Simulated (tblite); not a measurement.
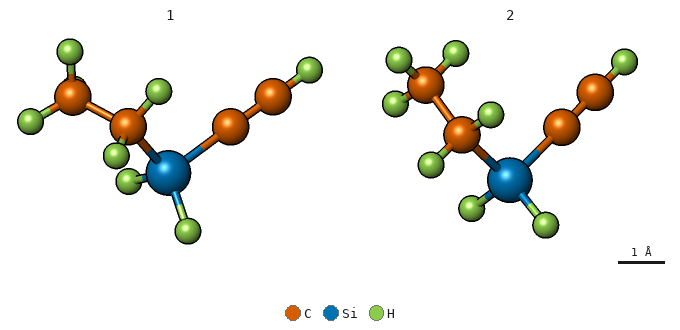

Two geometries of C$_{4}$H$_{8}$Si, drawn at one scale. One is the start of a relaxation, the other its converged end. The picture is a ball-and-stick view, seen at a tilt.

Level of theory: GFN2-xTB geometry optimisation, gas phase in tblite. 

Which geometry has the lower energy?

Structure 2 is the relaxed one. The atom that moves furthest after the best rigid fit is an H atom (1.33 Å). By element the largest moves are H 1.33 Å, C 0.49 Å, Si 0.23 Å. Some distances before and after: C–C 1.484 → 1.525 Å, C–Si 1.868 → 1.905 Å, C–Si 1.819 → 1.852 Å, C–H 1.115 → 1.088 Å. Bond angles that change, for instance: C–Si–H 112.8° → 108.6°, C–Si–H 105.0° → 108.2°, C–C–H 107.8° → 111.0°. Groups turn about C–Si by about 45°, C–C by about 35°. After 110 geometry steps the energy has fallen by 0.288 eV. The run took 0.53 s on 1 thread of Arm Neoverse V1 (shared host).
